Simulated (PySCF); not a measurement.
# triplet C2H4Si: levels of theory compared

Aim: a comparison of 6 runs (UHF/3-21G, UB3LYP/6-31G*, U-r2SCAN/6-311+G**, UBHLYP/6-311+G**, UM06-L/6-311+G**, UPBE0/6-311+G**) of triplet C2H4Si. The job is set up through a Python script.

Program for the calculation: PySCF 2.14.0.

1 further run of the same task is left out (set aside as unsound or not needed). Runs told in other sessions of the task aren't counted.

## Step 1: Starting point

C2H4Si has 7 atoms, charge 0, and is taken as a triplet. As SMILES of the parent species, `C#C[SiH3]`. The coordinates come from a PBE0-D4/def2-TZVP relaxation. That shape belongs to the parent species and isn't relaxed for this state.

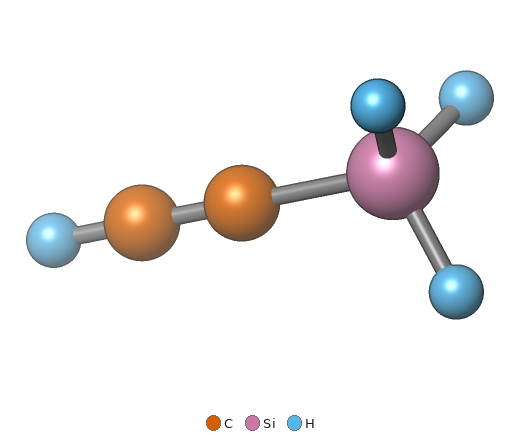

The structure, seen from a chosen angle (carbon orange, silicon pink, hydrogen blue).

## Step 2: The energy at UHF/3-21G (run 1)

Input file calc.py:

```python
from pyscf import gto

mol = gto.Mole()
mol.atom = '''
C     -1.097364    -3.536433     0.325411
C     -0.412905    -1.372886     0.117919
Si     0.623232     1.897852    -0.196154
H     -1.702643    -5.449025     0.508903
H     -0.178579     2.888068    -2.692860
H     -0.532336     3.435711     1.842294
H      3.416436     2.008590     0.008315
'''
mol.spin = 2
mol.charge = 0
mol.unit = 'bohr'
mol.basis = '3-21g'
mol.verbose = 4
mol.max_memory = 1860
mol.build()

mf = mol.UHF()
mf.conv_tol = 1e-10
mf.kernel()
if not mf.converged:
    mf = mf.newton().run(mf.mo_coeff, mf.mo_occ)

e_final = mf.e_tot
print('E(%s) = %.9f' % ('HF', e_final))
```

On the command line:

```console
$ OMP_NUM_THREADS=1 python calc.py
```

Standard output:

```text
PySCF version 2.14.0

[... 40 lines left out ...]
[... the frontier-level lines of each cycle are left out ...]
[... 1 line left out ...]
[... 1 line left out ...]
[... 78 lines left out ...]
converged SCF energy = -364.786195357867  <S^2> = 2.017914  2S+1 = 3.011919
E(HF) = -364.786195358
```

It took 0.74 s on 1 thread of Arm Neoverse V2, shared host; peak memory 0.12 GiB.

## Step 3: A single-point energy at UB3LYP/6-31G(d) (spherical functions) (run 2)

Input file start.xyz:

```xyz
7

C     -0.580700    -1.871400     0.172200
C     -0.218500    -0.726500     0.062400
Si     0.329800     1.004300    -0.103800
H     -0.901000    -2.883500     0.269300
H     -0.094500     1.528300    -1.425000
H     -0.281700     1.818100     0.974900
H      1.807900     1.062900     0.004400
```

Input file run.py:

```python
from pyscf import gto, dft

mol = gto.M(
    atom='start.xyz',
    spin=2,
    basis='6-31g*',
    verbose=3,
    max_memory=1860,
)

mf = dft.UKS(mol)
mf.xc = 'b3lyp'
mf.grids.level = 5
mf.conv_tol = 1e-10
mf.kernel()
if not mf.converged:
    mf = mf.newton().run(mf.mo_coeff, mf.mo_occ)

e_final = mf.e_tot
print('E(%s) = %.9f' % ('B3LYP', e_final))
```

On the command line:

```console
$ OMP_NUM_THREADS=1 python run.py
```

Standard output:

```text
WARN: HOMO -0.0599761438420302 >= LUMO -0.335723414151374

WARN: HOMO -0.0317916452269627 >= LUMO -0.125656843610567

WARN: HOMO -0.0869394406406121 >= LUMO -0.204796053758312

WARN: HOMO -0.0947236437570886 >= LUMO -0.191520452303993

WARN: HOMO -0.095533566545261 >= LUMO -0.187788392007898

WARN: HOMO -0.0962644989080115 >= LUMO -0.18706058811149

WARN: HOMO -0.0963235046946482 >= LUMO -0.186439920758299

WARN: HOMO -0.0962426720215794 >= LUMO -0.186412381779302

WARN: HOMO -0.0962827590923916 >= LUMO -0.186448057065952

WARN: HOMO -0.0962772571435599 >= LUMO -0.186446146991778

WARN: HOMO -0.0962753560796772 >= LUMO -0.186445191220248

WARN: HOMO -0.0962788218096868 >= LUMO -0.186450033790794

WARN: HOMO -0.096277940886123 >= LUMO -0.186448178164327

WARN: HOMO -0.0962778660970947 >= LUMO -0.186448138630258

WARN: HOMO -0.0962778546159488 >= LUMO -0.186448187876233

WARN: HOMO -0.0962778416386976 >= LUMO -0.186448200414834

WARN: HOMO -0.0962778482349491 >= LUMO -0.186448210840405

WARN: HOMO -0.0962778437946037 >= LUMO -0.186448204685618

WARN: HOMO -0.0962778387858632 >= LUMO -0.186448203656608

converged SCF energy = -367.840014428164  <S^2> = 2.0054804  2S+1 = 3.0036514
E(B3LYP) = -367.840014428
```

Wall time 21 s (1 thread of Arm Neoverse V2, shared host); peak memory 0.32 GiB.

Runs 3 to 5 aren't shown in full; the table further down has their settings and results.

## Step 4: A single-point energy at UPBE0/6-311+G(d,p) (run 6)

Input file input.py:

```python
from pyscf import gto, dft

mol = gto.Mole()
mol.atom = '''
C       -0.580700      -1.871400       0.172200
C       -0.218500      -0.726500       0.062400
Si       0.329800       1.004300      -0.103800
H       -0.901000      -2.883500       0.269300
H       -0.094500       1.528300      -1.425000
H       -0.281700       1.818100       0.974900
H        1.807900       1.062900       0.004400
'''
mol.max_memory = 1860
mol.verbose = 3
mol.basis = '6-311+g**'
mol.spin = 2
mol.build()

mf = dft.UKS(mol, xc='pbe0')
mf.grids.level = 5
mf.conv_tol = 1e-10
mf.kernel()
if not mf.converged:
    mf = mf.newton().run(mf.mo_coeff, mf.mo_occ)

energy = mf.e_tot
print('Final energy', energy)
```

On the command line:

```console
$ OMP_NUM_THREADS=1 python input.py
```

Standard output:

```text
WARN: HOMO -0.0611694548753975 >= LUMO -0.336880418751041

WARN: HOMO -0.0672786315299751 >= LUMO -0.153971098741175

WARN: HOMO -0.114139562402227 >= LUMO -0.214275809067382

WARN: HOMO -0.118607349152652 >= LUMO -0.194135610916165

WARN: HOMO -0.121730828808897 >= LUMO -0.18847337289673

WARN: HOMO -0.122791212165252 >= LUMO -0.187478385688187

WARN: HOMO -0.122571541205241 >= LUMO -0.186458653950388

WARN: HOMO -0.122627271508842 >= LUMO -0.186618854008099

WARN: HOMO -0.122653407027683 >= LUMO -0.186628464154684

WARN: HOMO -0.122646533987886 >= LUMO -0.186641717227784

WARN: HOMO -0.122634684210622 >= LUMO -0.186636176200955

WARN: HOMO -0.122641909738513 >= LUMO -0.186646504451413

WARN: HOMO -0.122640387275472 >= LUMO -0.186643772441711

WARN: HOMO -0.122640325000361 >= LUMO -0.186643717347102

WARN: HOMO -0.122640308505675 >= LUMO -0.18664387392106

WARN: HOMO -0.122640311086823 >= LUMO -0.186643929826908

WARN: HOMO -0.122640279016372 >= LUMO -0.186643911266865

WARN: HOMO -0.12264027879749 >= LUMO -0.186643896701007

WARN: HOMO -0.122640278900858 >= LUMO -0.186643915439452

converged SCF energy = -367.646049193357  <S^2> = 2.0067082  2S+1 = 3.0044688
Final energy -367.64604919335704
```

Wall time 40 s (1 thread of Arm Neoverse V2, shared host); peak memory 0.51 GiB.

## Step 5: The series

```
run                                level  integration grid  energy (Eh)  dipole moment (D)  HOMO energy (eV)   ⟨S²⟩  wall time
  1                            UHF/3-21G                 –  -364.786195               0.87             -5.89  2.018     0.74 s
  2  UB3LYP/6-31G* (spherical functions)                 5  -367.840014               1.08             -2.62  2.005       21 s
  3                   U-r2SCAN/6-311+G**                 5  -367.796148               0.67             -2.49  2.009    1.7 min
  4                     UBHLYP/6-311+G**                 5  -367.826213               0.71             -4.24  2.008       32 s
  5                     UM06-L/6-311+G**                 5  -367.864481               0.72             -2.22  2.011    3.1 min
  6                      UPBE0/6-311+G**                 5  -367.646049               0.67             -3.34  2.007       40 s
```

## Step 6: Summary of results

| quantity | value |
| --- | --- |
| run 6: total energy | -367.64605 Eh |
| run 6: dipole moment | 0.67 D |
| run 6: HOMO energy (highest over α and β) | -3.34 eV |
| run 6: ⟨S²⟩ | 2.007 |

What this shows: The dipole moment (its size) runs from 0.67 D (U-r2SCAN/6-311+G**) to 1.08 D (UB3LYP/6-31G*). The two ends differ in method and basis. Totals of different functionals can't be ranked against each other. All runs together took 6.4 min, the longest 3.1 min.
